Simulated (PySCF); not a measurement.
# C3H4BrCl: NMR shielding calculation

The run: NMR shielding calculation of C3H4BrCl (2-bromo-3-chloro-1-propene). Method and program: GIAO KT2/pcSseg-1 NMR shielding, non-relativistic, gas phase (PySCF 2.14.0).

The geometry comes from this level: GFN2-xTB, MD frame at 6171 fs, 500 K. Figures and captions count atoms from 1; the log counts them from 0 in places.

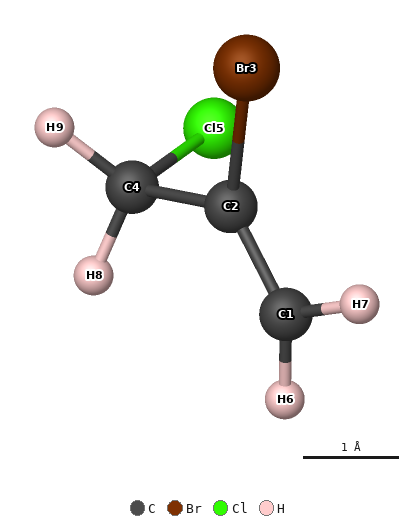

Fig. 1: The structure (ball-and-stick view, seen at an oblique angle; atoms are numbered from 1 in the order of the input). Bond lengths as drawn: Br–C 1.91 Å, C–C 1.30 to 1.54 Å, C–Cl 1.74 Å and C–H 1.05 to 1.08 Å.

Input:
```
{"job": {"kind": "nmr", "xc": "KT2", "basis": "pcSseg-1", "pop": false}, "charge": 0, "multiplicity": 1}
C     -1.204399     1.272489     1.442741
C     -2.310550     1.873131     1.126226
Br    -3.001958     3.278620     2.216792
C     -3.268304     1.370261     0.032024
Cl    -2.868699     2.240053    -1.421797
H     -0.709294     0.476306     0.973048
H     -0.631560     1.852073     2.127329
H     -3.085826     0.342911    -0.245445
H     -4.302656     1.463822     0.292110
```

The first line tells a small driver script what to run in PySCF; the rest is the geometry in Å.

Machine: 1 CPU thread, shared host.

Run as:
```bash
OMP_NUM_THREADS=1 python <driver script> task.json out
```

What the program printed:
```
coarse grid: 39080 points
cycle   1  E = -3165.9217420368  dE = -6.554e-01  |g| = 6.133e-01  |ddm| = 2.920e+00
cycle   2  E = -3165.8565531763  dE =  6.519e-02  |g| = 6.277e-01  |ddm| = 9.444e-01
cycle   3  E = -3165.9280957235  dE = -7.154e-02  |g| = 3.508e-01  |ddm| = 9.196e-01
cycle   4  E = -3165.9618636197  dE = -3.377e-02  |g| = 9.460e-02  |ddm| = 3.996e-01
cycle   5  E = -3165.9638729017  dE = -2.009e-03  |g| = 3.425e-02  |ddm| = 1.189e-01
cycle   6  E = -3165.9642026146  dE = -3.297e-04  |g| = 7.657e-03  |ddm| = 4.840e-02
cycle   7  E = -3165.9642145414  dE = -1.193e-05  |g| = 1.737e-03  |ddm| = 9.403e-03
cycle   8  E = -3165.9642153128  dE = -7.714e-07  |g| = 7.102e-04  |ddm| = 2.755e-03
final grid: 79936 points
cycle   9  E = -3165.9642193336  dE =  1.946e-07  |g| = 1.133e-03  |ddm| = 1.943e-03
cycle  10  E = -3165.9642186509  dE =  6.826e-07  |g| = 1.956e-03  |ddm| = 2.979e-03
cycle  11  E = -3165.9642196517  dE = -1.001e-06  |g| = 1.583e-04  |ddm| = 1.973e-03
cycle  12  E = -3165.9642196565  dE = -4.728e-09  |g| = 3.275e-05  |ddm| = 2.000e-04
cycle  13  E = -3165.9642196568  dE = -3.029e-10  |g| = 6.679e-06  |ddm| = 3.574e-05
```

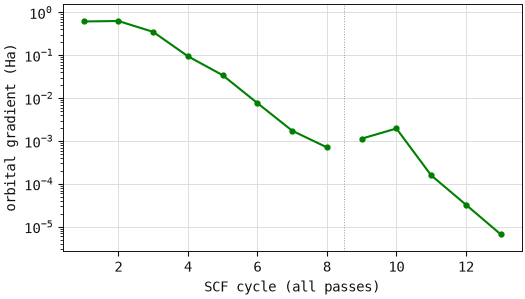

Fig. 2: Convergence of the self-consistent field: orbital gradient against the SCF cycle. The dotted line marks the change from a coarse to the final integration grid. The first 8 cycles use a coarse grid, the final grid takes over at cycle 9, and the field converges after 13 cycles in all.

```
converged SCF energy = -3165.9642196568

GIAO shielding tensors (ppm)
atom      isotropic    diamagn.    paramagn.     s11        s22        s33       span
  0 C       72.462     254.758    -182.296    -17.564     91.271    143.679    161.243
  1 C       38.354     256.105    -217.750    -60.015     77.129     97.949    157.964
  2 Br    1868.990    3123.653   -1254.663   1236.634   1498.134   2872.203   1635.570
  3 C      131.277     249.949    -118.672    119.003    122.005    152.824     33.821
  4 Cl     824.510    1147.997    -323.487    611.182    816.672   1045.675    434.493
  5 H       26.285      33.262      -6.977     22.941     25.508     30.408      7.467
  6 H       26.631      29.000      -2.369     22.646     23.780     33.467     10.821
  7 H       27.248      31.260      -4.012     21.244     27.226     33.272     12.028
  8 H       28.211      28.688      -0.477     23.562     28.697     32.375      8.813
```

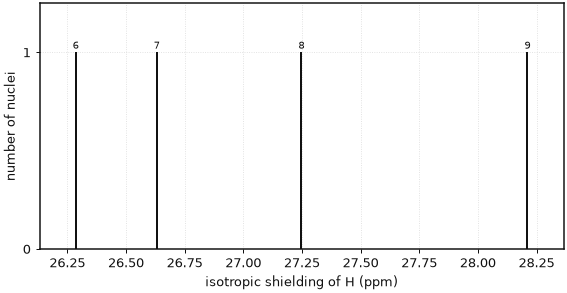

Fig. 3: Isotropic shieldings of the hydrogen nuclei in this fixed geometry, labelled by atom number; shielding grows to the right, so chemical shift grows to the left. The least shielded is H6 (26.3 ppm), the most shielded H9 (28.2 ppm).

Key numbers:

- outcome: converged
- total energy: −3165.964220 hartree
- HOMO: −6.46 eV
- LUMO: −1.79 eV
- dipole moment: 1.92 D
- isotropic shielding, C: 38.4 to 131.3 ppm
- isotropic shielding, Br: 1869.0 ppm
- isotropic shielding, Cl: 824.5 ppm
- isotropic shielding, H: 26.3 to 28.2 ppm
- wall time: 14 s
- peak memory: 0.61 GiB

Spin–orbit coupling is left out, which matters for the heavy atoms.

Hardware: one thread of AMD EPYC 7B13. The machine was shared with other jobs.
